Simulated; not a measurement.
# What LaH3 (model cell, started as ReO3 type) distorts into, part 2 of 3

Which phase does LaH3 (model cell, started as ReO3 type) fall into along its unstable mode, and how much energy does it gain?

DFT PBE, scalar-relativistic, plane waves, PAW.

So far, highest frequency on the path or at a solved wavevector (cm⁻¹): step 2 (phonons on a q mesh) 1534. Also lowest frequency on the path (cm⁻¹): step 2 -254.

The structure was built from a prototype and need not be the compound's stable phase.

## (6) Relaxation from the frozen mode

Starting from the lowest point found, all atoms and the cell are let go, so that strain and other modes of the same symmetry can join in.

The input, input.yaml:

```yaml
crystal:
  lattice:
    - [4.6307254112, 0.0, 0.0]
    - [0.0, 4.6307254112, 0.0]
    - [0.0, 0.0, 4.6307254112]
  atoms:
    - { symbol: La, position: [0.0, 0.0, 0.0] }
    - { symbol: H, position: [0.5, 0.0691036439, 0.0] }
    - { symbol: H, position: [0.0, 0.5, 0.0] }
    - { symbol: H, position: [0.0, -0.0691036439, 0.5] }
kpoints:
  mp_grid: { grid: [8, 8, 8] }
hamiltonian:
  xc: pbe
scf:
  occupations: { method: fixed }
output:
  forces: true
  stress: true
  eigenvalues: true
relax:
  adjacent_minimum: "off"
  f_tol: 0.002
  max_steps: 120
  cell: { stress_tol: 0.03 }
```

Started as:

```
$ dft run input.yaml --threads 4 --pin off --max-ram 7168MiB --backend cpu --events-out ev --progress --plain --runs-dir out
```

Numbers of over 12 decimals in the logs are rounded to 6 here.

Output:

```text
[...]
Crystal: 4 atoms, lattice volume = 99.300 Å³
Basis set: ecut = 420 eV, 1935 PW (Γ), exchange–correlation on 64×64×64 points (8 copies of the dense FFT grid, shifted against one another)
Bands: 11, of which v1, the nominal top of the filled ones, is band 7 counted from 1 (6 counted from 0)
Symmetry: 8 space group operations
[...]
k-points: 75 of 512 (time reversal used)
[...]
SCF iter   1: F=—  HF=-6298.252338 eV  |F-HF|=—  |Δ(HF+E_count)|=         —  Δρ=7.14e-3  dr2=5.69e-2  ethr=1.77e-3  ⟨swp⟩=3.1  Hψ=3940  notcnv=0  defer=9
[...]
SCF iter   7: F=-6298.236287 eV  HF=-6298.236287 eV  |F-HF|=2.15e-7  |Δ(HF+E_count)|=   4.57e-6  Δρ=3.98e-6  dr2=1.97e-8  ethr=7.14e-10  ⟨swp⟩=8.1  Hψ=4958  notcnv=0
SCF 1 converged in 7 iterations: F = -6298.236287 eV  dr2 = 1.97e-8
[...]
relax step   1: F+E_penalty+E_count = -6298.23628735 eV  Δ(F+E_penalty+E_count) = +0.000e0 eV  max|allowed force component| = 1.055e-2 eV/Å  Δτ_max = 0.0000 Å  P = -0.688 GPa  Ω = 99.300 Å³  (7 SCF iters, dr2 threshold 1.00e-7 eV, accepted)
Crystal: 4 atoms, lattice volume = 95.454 Å³
Basis set: ecut = 420 eV, 1863 PW (Γ), exchange–correlation on 64×64×64 points (8 copies of the dense FFT grid, shifted against one another)
[...]
iter 1 solved again at ethr=1.50e-4 eV; its pass at ethr=3.10e-3 eV (dr2=2.10e-2 eV) is discarded
[...]
SCF iter   6: F=-6298.248357 eV  HF=-6298.248356 eV  |F-HF|=6.82e-7  |Δ(HF+E_count)|=   7.21e-6  Δρ=8.42e-6  dr2=1.36e-7  ethr=2.86e-9  ⟨swp⟩=13.7  Hψ=9275  notcnv=0
SCF 2 converged in 6 iterations: F = -6298.248357 eV  dr2 = 1.36e-7
relax step   2: F+E_penalty+E_count = -6298.24835696 eV  Δ(F+E_penalty+E_count) = -1.207e-2 eV  max|allowed force component| = 4.628e-2 eV/Å  Δτ_max = 0.0572 Å  P = +0.119 GPa  Ω = 95.454 Å³  energy of the carried Pulay correction = +1.373e-3 eV  (6 SCF iters, dr2 threshold 4.00e-7 eV, accepted)
Crystal: 4 atoms, lattice volume = 92.939 Å³
Basis set: ecut = 420 eV, 1831 PW (Γ), exchange–correlation on 64×64×64 points (8 copies of the dense FFT grid, shifted against one another)
[...]
SCF iter   7: F=-6298.254426 eV  HF=-6298.254426 eV  |F-HF|=6.36e-8  |Δ(HF+E_count)|=   9.97e-7  Δρ=3.89e-6  dr2=1.91e-8  ethr=9.56e-10  ⟨swp⟩=14.3  Hψ=9469  notcnv=0
SCF 3 converged in 7 iterations: F = -6298.254426 eV  dr2 = 1.91e-8
relax step   3: F+E_penalty+E_count = -6298.25442592 eV  Δ(F+E_penalty+E_count) = -6.069e-3 eV  max|allowed force component| = 4.322e-2 eV/Å  Δτ_max = 0.1982 Å  P = -0.348 GPa  Ω = 92.939 Å³  energy of the carried Pulay correction = +2.301e-3 eV  (7 SCF iters, dr2 threshold 1.34e-7 eV, accepted)
[...]
relax step   4: F+E_penalty+E_count = -6298.25610734 eV  Δ(F+E_penalty+E_count) = -1.681e-3 eV  max|allowed force component| = 1.289e-2 eV/Å  Δτ_max = 0.0742 Å  P = +0.031 GPa  Ω = 93.364 Å³  energy of the carried Pulay correction = +2.143e-3 eV  (6 SCF iters, dr2 threshold 4.00e-7 eV, accepted)
[...]
relax step   5: F+E_penalty+E_count = -6298.25660010 eV  Δ(F+E_penalty+E_count) = -4.928e-4 eV  max|allowed force component| = 1.991e-3 eV/Å  Δτ_max = 0.0252 Å  P = +0.008 GPa  Ω = 92.903 Å³  energy of the carried Pulay correction = +2.315e-3 eV  (6 SCF iters, dr2 threshold 1.04e-8 eV, accepted)
[...]
relax step   6: F+E_penalty+E_count = -6298.25663060 eV  Δ(F+E_penalty+E_count) = -3.050e-5 eV  max|allowed force component| = 1.431e-4 eV/Å  Δτ_max = 0.0041 Å  P = -0.000 GPa  Ω = 92.838 Å³  energy of the carried Pulay correction = +2.339e-3 eV  (7 SCF iters, accepted)
[...]
SCF iter   5: F=-6298.254634 eV  HF=-6298.254634 eV  |F-HF|=7.28e-12  |Δ(HF+E_count)|=  8.09e-11  Δρ=4.80e-8  dr2=3.43e-12  ethr=1.00e-12  ⟨swp⟩=8.4  Hψ=4936  notcnv=0
SCF 7 converged in 5 iterations: F = -6298.254634 eV  dr2 = 3.43e-12
relax step   7: F+E_penalty+E_count = -6298.25463362 eV  Δ(F+E_penalty+E_count) = +1.997e-3 eV  max|allowed force component| = 5.922e-5 eV/Å  Δτ_max = 0.0000 Å  P = -0.016 GPa  Ω = 92.838 Å³  stress off target by 1.80e-2 GPa  SCF on the basis re-selected at this cell (its energy is not comparable with the rows above)  (5 SCF iters)
basis re-selected at this cell: Δ(F+E_penalty+E_count) = +1.997e-3 eV, ΔP = -0.015 GPa vs the last step (what re-selecting the basis moved, of the pressure what is left beyond the Pulay correction that the steps carried, after the strain that the cell walked since its last selection, with what the two solves' SCF thresholds leave and, on support functions, any second-order correction that the steps lacked; it is no m [...]
SCF converged after 5 iterations
Free energy (F): -6298.254634 eV
[...]
Internal energy: -6298.254634 eV  (E = F + TS)
E sigma→0 (E₀):  -6298.254634 eV
Fermi energy:    1.389003 eV
[...]
--- Forces (eV/Å), atoms counted from 1 ---
  atom   1  La     0.00000000     0.00000000    -0.00000000
  atom   2  H      0.00000000    -0.00005922    -0.00000000
  atom   3  H      0.00000000     0.00000000    -0.00000000
  atom   4  H      0.00000000     0.00005922     0.00000000
  max |Σ_I F_I| component: 4.89e-17 eV/Å
--- Stress (GPa, compression-positive) ---
       -0.017991      -0.000000       0.000000
       -0.000000      -0.011501       0.000000
        0.000000       0.000000      -0.017991
  P = ⅓ Tr σ = -0.0158 GPa (-0.158 kbar)
--- Band table (eV; the first three rows and the last of 75) ---
  k-point 0: bands = [... 3 lower, -13.7885, -1.6063, -0.7681, -0.5800, 4.4065, 4.4349, 4.4349, 4.4844]
  k-point 1: bands = [... 3 lower, -13.7857, -1.5085, -0.6812, -0.5170, 4.3996, 4.4328, 4.4423, 4.4789]
  k-point 2: bands = [... 3 lower, -13.7803, -1.3242, -0.5915, -0.1474, 4.3620, 4.4378, 4.4443, 4.4653]
  k-point 74: bands = [... 3 lower, -13.9711, 0.8455, 0.8455, 1.3890, 3.5855, 4.0431, 4.0431, 4.4052]
--- Relaxed structure (6 steps of the walk, 6 accepted, 1 SCFs on fresh bases) ---
  F+E_penalty+E_count = -6298.25463362 eV   max|allowed force component| = 5.922e-5 eV/Å   (the final SCF, on the basis selected at the relaxed cell)
  cell:  # Å, volume = 92.8385 Å³
    - [4.508243, 0, 0]
    - [0, 4.567865, 0.0]
    - [0, 0.0, 4.508243]
  atoms:
    - { symbol: La, position: [0, -7.492232088653572e-19, 0] }
    - { symbol: H, position: [0.5, 0.114572, 0] }
    - { symbol: H, position: [0, 0.5, 0.0] }
    - { symbol: H, position: [0, -0.114572, 0.5] }
```

The job ended after 16 s (4 threads of Arm Neoverse V2, shared host; peak memory 0.48 GiB).

Step by step:

```csv
step,energy less that of the first step (eV),largest force component (eV/Å),pressure (GPa),volume (Å³)
1,0.0000,0.0105,-0.69,99.30
2,-0.0121,0.0463,0.12,95.45
3,-0.0181,0.0432,-0.35,92.94
4,-0.0198,0.0129,0.03,93.36
5,-0.0203,0.0020,0.01,92.90
6,-0.0203,0.0001,0.00,92.84
7*,-0.0183,0.0001,-0.02,92.84
```

Relaxation steps marked * repeat the geometry before them on a plane-wave basis chosen anew for their cell, so energy and pressure can jump there.

Forces are held to the 8 operations that the run works with; a distortion that breaks them can't arise in this run.

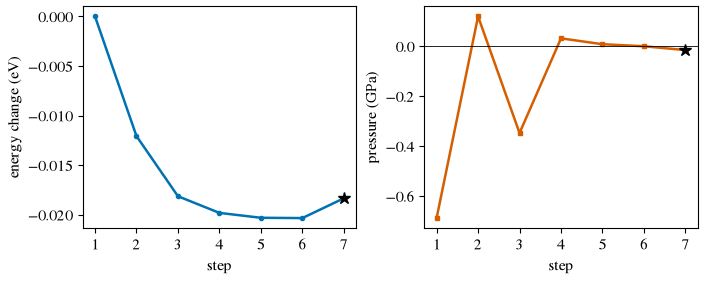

Energy and pressure along the relaxation. Stars mark steps on a basis chosen anew.

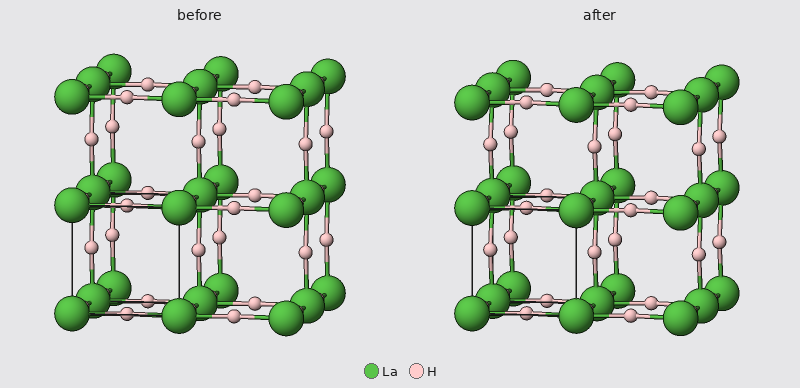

Before and after, at one scale.

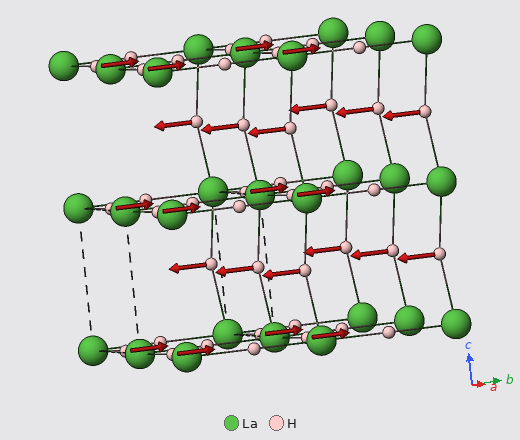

Displacements in the relaxation, exaggerated, measured against the changing cell; the longest in the cell stands for 0.21 Å. 2×2×2 cells are drawn. Some periodic images of atoms are drawn too.

```csv
"conventional cell, symmetrised",before,after,change
a (Å),4.631,4.508,-2.6 %
b (Å),4.631,4.508,-2.6 %
c (Å),4.631,4.568,-1.4 %
volume (Å³/atom),24.82,23.21,-6.5 %
```

The atoms that moved most (Å, as changes of fractional coordinates times the final cell):

```csv
atom,dx,dy,dz,length
H4,0.000,-0.208,0.000,0.208
H2,0.000,0.208,0.000,0.208
```

Final coordinates:

```xyz
4
Lattice="4.5082 0.0000 0.0000 0.0000 4.5679 0.0000 0.0000 0.0000 4.5082" Properties=species:S:1:pos:R:3 pbc="T T T"
La    0.0000    0.0000    0.0000
H     2.2541    0.5233    0.0000
H     0.0000    2.2839    0.0000
H     0.0000   -0.5233    2.2541
```

This step gave:

```yaml
pressure: -0.01583 GPa
gap_on_the_k_mesh: 1.811 eV
volume_per_atom: 23.21 Å³
```

The distorted start has space group P-4m2; the relaxation ends in P-4m2.

## (7) The new phase in its own primitive cell

The relaxed structure is symmetrised, reduced to its primitive cell and relaxed tightly, as its phonons need.

The input, input.yaml:

```yaml
crystal:
  lattice:
    - [4.5082434784, 0.0, 0.0]
    - [0.0, 4.5082434784, 0.0]
    - [0.0, 0.0, 4.5678647177]
  atoms:
    - { symbol: La, position: [0.0, 0.0, 0.0] }
    - { symbol: H, position: [0.0, 0.5, 0.8854279933] }
    - { symbol: H, position: [0.0, 0.0, 0.5] }
    - { symbol: H, position: [0.5, 0.0, 0.1145720067] }
kpoints:
  mp_grid: { grid: [6, 6, 6] }
hamiltonian:
  xc: pbe
scf:
  occupations: { method: fixed }
output:
  forces: true
  stress: true
  eigenvalues: true
relax:
  adjacent_minimum: "off"
  f_tol: 0.001
  max_steps: 60
  cell: { stress_tol: 0.01 }
```

Output:

```text
[...]
Crystal: 4 atoms, lattice volume = 92.838 Å³
Basis set: ecut = 420 eV, 1831 PW (Γ), exchange–correlation on 64×64×64 points (8 copies of the dense FFT grid, shifted against one another)
Bands: 11, of which v1, the nominal top of the filled ones, is band 7 counted from 1 (6 counted from 0)
Symmetry: 8 space group operations
[...]
k-points: 40 of 216 (time reversal used)
[...]
--- Relaxed structure (3 steps of the walk, 3 accepted, 1 SCFs on fresh bases) ---
[...]
cell:  # Å, volume = 92.7404 Å³
    - [4.506143, 0.0, 0]
    - [0.0, 4.506143, 0.0]
    - [0, 0.0, 4.567293]
  atoms:
    - { symbol: La, position: [0, 0.0, 0] }
    - { symbol: H, position: [0, 0.500000, 0.884965] }
    - { symbol: H, position: [0, 0.0, 0.5] }
    - { symbol: H, position: [0.500000, 0.0, 0.115035] }
[key lines of the parts left out:]
SCF converged after 5 iterations
Free energy (F): -6298.254572 eV
Fermi energy:    1.398292 eV
P = ⅓ Tr σ = -0.0013 GPa (-0.013 kbar)
```

Elapsed: 4.3 s, on 4 threads; peak memory 0.43 GiB.

Little changed from the start: no atom moved by 0.005 Å and no cell edge by 0.1 %.

Numbers from this step:

```
pressure           : -0.001327 GPa
gap on the k-mesh  : 1.806 eV
volume per atom    : 23.19 Å³
direct gap on mesh : 2.192 eV
```

The largest force component left is 0.11 meV/Å and the pressure is -0.001 GPa, within the tolerances set. The cell now holds 23.19 Å³/atom.

(Part 2 of 3 ends here.)

[Logs are printed without paths, hosts, clocks, repeated set-up lines and the standing remarks that a program may print on its own settings, such as how far it seeks lower states.]

[Hosts, paths, dates, database ids (printed as entryN), source tags and the programs' standing remarks are cut or masked in the printed files.]
